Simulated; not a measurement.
## Electronic structure of C₂H₂GeSi in real space

The calculation's input:

```
crystal:
  periodic: [false, false, false]
  atoms:
    - {symbol: C, position_ang: [-0.326447, -1.323030, -1.212112]}
    - {symbol: C, position_ang: [0.792016, -2.181540, -1.261655]}
    - {symbol: Ge, position_ang: [2.060963, -3.331040, -0.666399]}
    - {symbol: Si, position_ang: [0.189542, -2.206744, 0.575308]}
    - {symbol: H, position_ang: [-1.283237, -1.648474, -1.627270]}
    - {symbol: H, position_ang: [-0.185454, -0.240183, -1.247902]}
basis:
  gaussian:
    orbitals: def2-TZVPD
hamiltonian:
  xc: {name: PBE0}
output: {forces: true, orbitals: {seedname: orbitals}}
```

Launched as:

```sh
dft run input.yaml --threads 2 --pin off --max-ram 4350MiB --events-out events.jsonl --progress --plain --runs-dir runs
```

Geometry: B3LYP/6-31G*.

Computed with an electronic-structure code, isolated molecule in a Gaussian basis; Kohn-Sham density functional theory, functional PBE0.

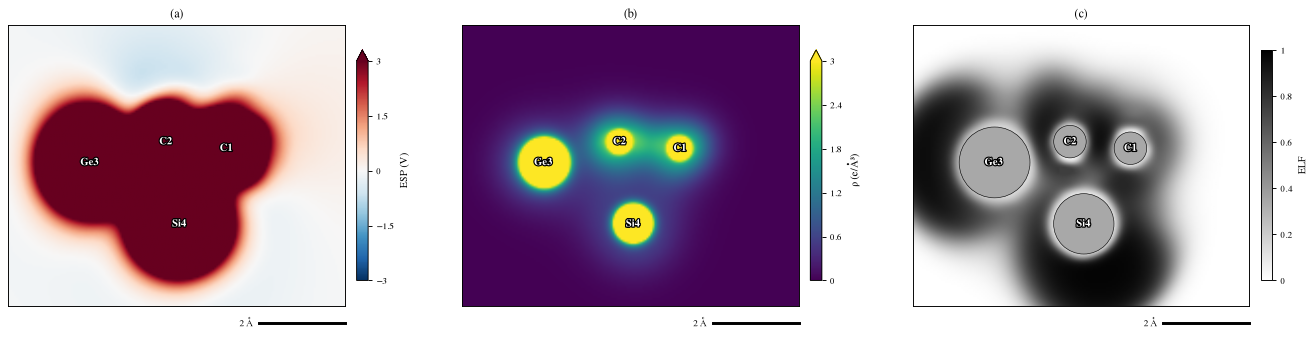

Figure 1. (a) electrostatic potential; (b) total electron density; (c) electron localisation function on the plane of atoms C2, C1 and Si4. Grey discs cover the atomic cores in the ELF map.

What do the fields say about this system?

Atoms in the plane: C, Ge and Si.
C–C (1.41 Å): ρ is about 2 e/Å³ halfway; the ELF peaks at about 0.95 between the atoms: a covalent bond.
C–Ge (1.81 Å): ρ is about 0.96 e/Å³ halfway; the ELF peaks at about 0.80 in the valence shell of C, 0.6 Å from its nucleus, and is about 0.40 at the midpoint.
C–Si (1.93 Å): ρ at the midpoint is about 0.69 e/Å³; the ELF peaks at about 0.75 between the atoms.
Si–Ge (2.51 Å): the density is about 0.46 e/Å³ at the midpoint; the ELF peaks at about 0.70 in the valence shell of Si, 1.1 Å from its nucleus, and is about 0.60 at the midpoint.
C–Si (2.06 Å): ρ is about 0.65 e/Å³ halfway, with its minimum of 0.57 e/Å³ about 1.3 Å from C; the ELF peaks at about 0.80 between the atoms: a covalent bond.
The ELF also peaks beside Si4, away from the bonds: lone-pair regions.
In this plane, outside the dense part of the molecule, the potential is most negative (−0.7 V) near C2.

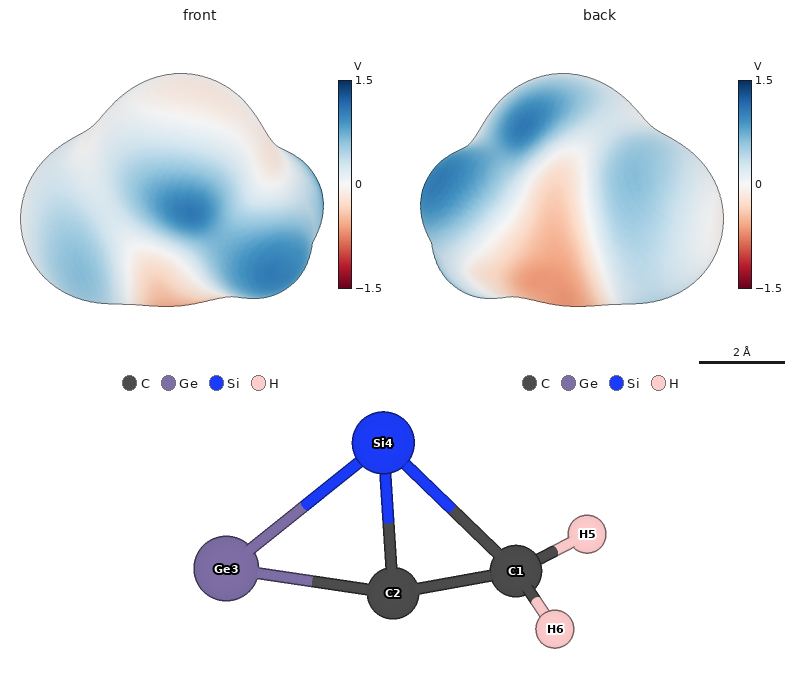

Figure 2. The molecular electrostatic potential painted on the density surface at 0.002 e/bohr³, seen from the front and from behind; red is negative and blue positive. The bare structure is drawn below in the same view.

Where is the surface potential most negative and most positive?

The most negative region (about −0.6 V, or −14 kcal/mol for a unit charge) lies over C2 and Ge3, the most positive (about +1.1 V, or +25 kcal/mol for a unit charge) over Si4, H5 and H6.

How polar is the molecule by this calculation?

Its dipole moment is 0.70 D.

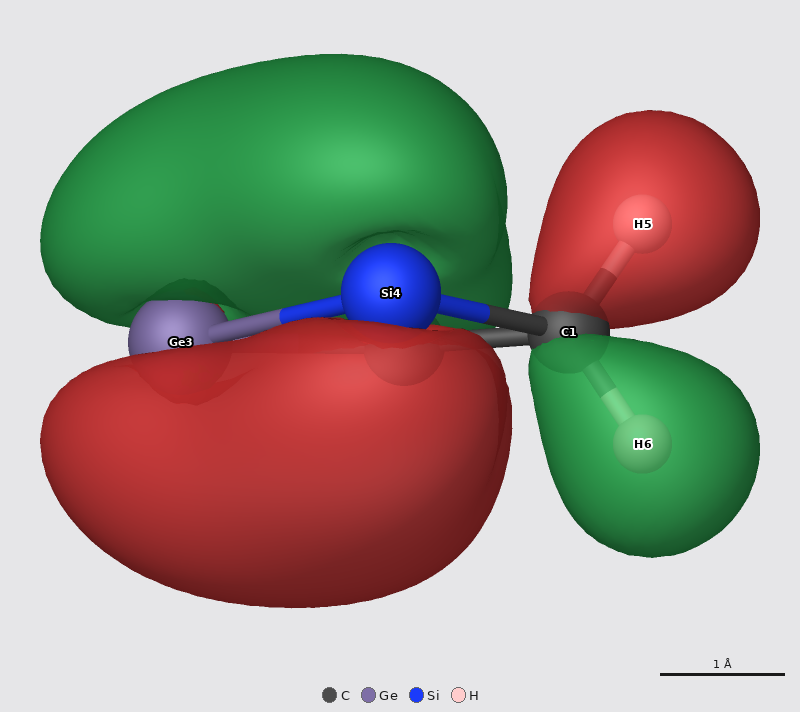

Figure 3. The HOMO−1 at ±0.06 Å⁻³ᐟ² (green and red are the two phases), seen from one side.

Describe this orbital and give its energy.

By Hirshfeld shares it lies mainly on C2 (about 35 %), Ge3 (about 30 %), Si4 (about 20 %) and C1 (about 10 %); π-bonding across C2–Ge3. Its energy is −7.02 eV.

Time and hardware: the run behind this (6 atoms in its input) took 11 s on 2 threads of Intel Xeon at 2.5 GHz (Skylake/Cascade Lake). The host was shared, so the time is rough. The program was a development build.
